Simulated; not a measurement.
H4O2Si···H2O

```yaml
atoms:
  - { symbol: Si, position_ang: [-0.0599, 0.0347, -0.1405] }
  - { symbol: H, position_ang: [0.0721, 0.3102, 1.3065] }
  - { symbol: H, position_ang: [1.2038, 0.2349, -0.8972] }
  - { symbol: O, position_ang: [-1.2026, 1.0702, -0.7557] }
  - { symbol: H, position_ang: [-1.7406, 1.5312, -0.0825] }
  - { symbol: O, position_ang: [-0.6476, -1.5185, -0.3440] }
  - { symbol: H, position_ang: [-1.5337, -1.5367, -0.7607] }
  - { symbol: O, position_ang: [1.3212, -1.9480, 1.4099] }
  - { symbol: H, position_ang: [0.6132, -2.3600, 0.8579] }
  - { symbol: H, position_ang: [0.8020, -1.2872, 1.9417] }
```

Not at a stationary point (largest force 0.7 eV/Å).

Computed with RKS LDA/6-31G* in the program.

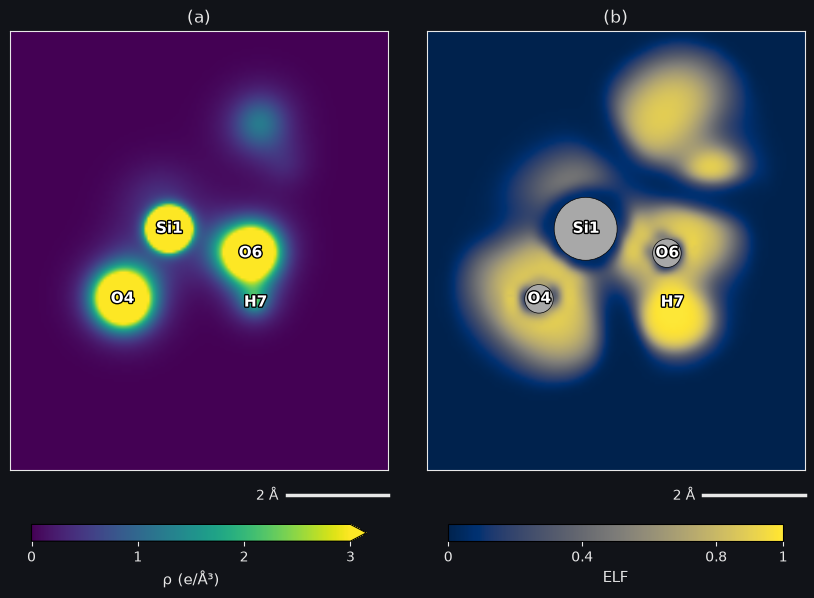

Figure 1. (a) electron density; (b) electron localisation function on the plane of atoms O4, Si1 and O6. Grey discs cover the atomic cores in the ELF map.

Question: What do the fields say about this system?

Answer: The plane passes through Si, O and H nuclei.
Si–O (1.66 Å): ρ at the midpoint is about 1.1 e/Å³; the ELF peaks at about 0.85 between the atoms (a polar covalent bond).
O–H (0.98 Å): the density is about 3.5 e/Å³ at the midpoint; the ELF climbs to about 1 towards the hydrogen, as it does in any bond to H (a covalent bond by its length).
The ELF also peaks beside O4, O6 and O8, away from the bonds: lone-pair regions.

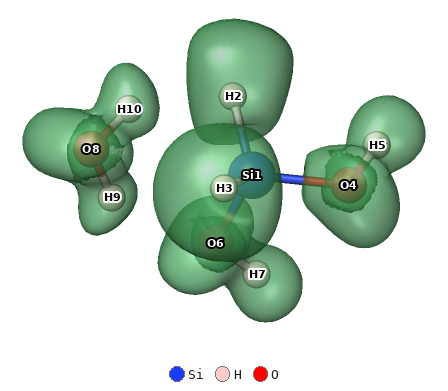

Figure 2. Isosurface of the ELF at 0.75 (green), seen at a tilt. Only the valence region is drawn (cores and ρ < 0.01 e/Å³ removed).

Question: Identify the bonds, lone pairs and shells in this picture.

Answer: The surface consists of two regions around hydrogen nuclei and three joined regions spread over several atoms (H, O), in which their bonds and any lone pairs are merged. Along the contacts the grid gives the following. O6···H9 (1.93 Å): the ELF dips to about 0.10 between them; a closed-shell contact with the geometry of a hydrogen bond.

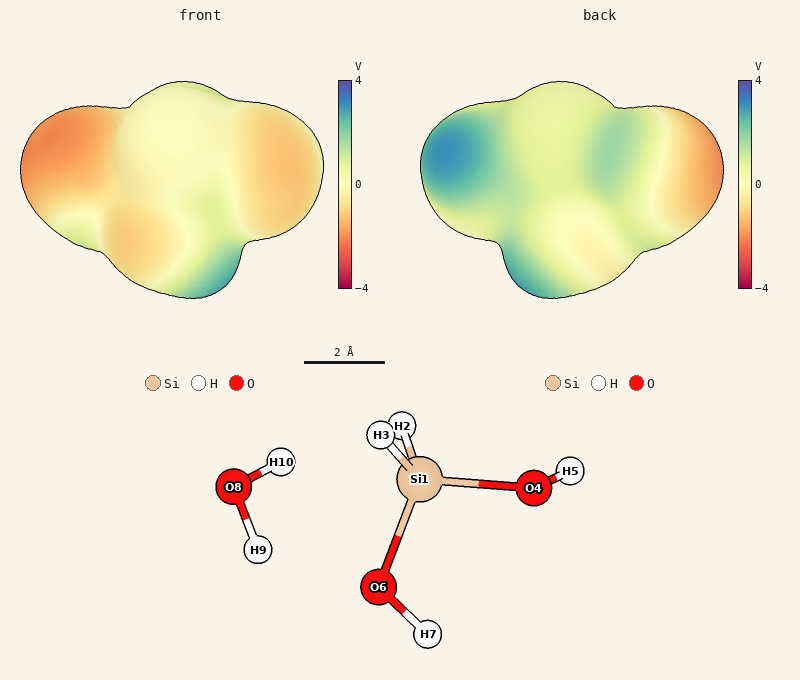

Figure 3. The electrostatic potential painted on the density surface at 0.002 e/bohr³, seen from the front and from behind; the colour scale runs from red (negative) to blue (positive). The bare structure is drawn below in the same view.

Question: Where is the surface potential most negative and most positive?

Answer: The most negative region (about −2.0 V) lies over O8, the most positive (about +3.0 V) over H5. O8 is a likely acceptor of a hydrogen bond.

The LDA/6-31G* relaxation behind this (10 atoms in its input) took 34 s of wall time on one thread of Arm Neoverse V1, with a peak memory of 0.14 GiB. The command was `dft run input.yaml --threads 1 --pin off --max-ram 2048MiB --backend cpu --events-out ev --progress --plain --runs-dir out`. The host was shared with other jobs. The program was a development build.
